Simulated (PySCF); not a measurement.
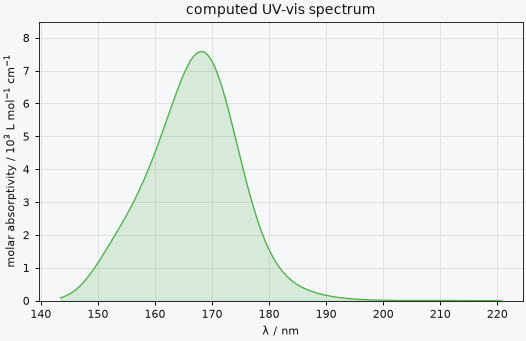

Computed absorption of C₄H₁₀B₂F₂O, SMILES [BH3-][O+]1CCC[C@H]1B(F)F. Vertical TDDFT excitations, B3LYP/def2-SVPD (IEF-PCM acetone) with PySCF 2.14.0, at a PBE0-D3(BJ)/def2-SVP geometry (no frequency check). The lowest 6 singlet states are shown; each is broadened by a Gaussian of 1/e half-width 0.33 eV.

Which of the computed transitions is the brightest, and what character does the calculation give it?

S2 at 7.31 eV (170 nm), f = 0.132, mainly HOMO−1 → LUMO (97 %).

List the transitions behind the spectrum.

```csv
state,E (eV),λ (nm),f,main character
S1,6.82,182,0.006,HOMO → LUMO (99 %)
S2,7.31,170,0.132,HOMO−1 → LUMO (97 %)
S3,7.67,162,0.059,HOMO → LUMO+1 (96 %)
S4,7.97,156,0.011,HOMO−3 → LUMO (51 %)
S5,8.04,154,0.009,HOMO−1 → LUMO+1 (95 %)
S6,8.14,152,0.012,HOMO → LUMO+2 (85 %)
```

Note: one conformer of a flexible molecule; core orbitals are frozen in the response.

The TDDFT B3LYP/def2-SVPD run behind this (19 atoms in its input) needed 63 s of wall time on one thread of Arm Neoverse V1, with a peak memory of 1.3 GiB. The host was shared with other jobs, which can slow a run.
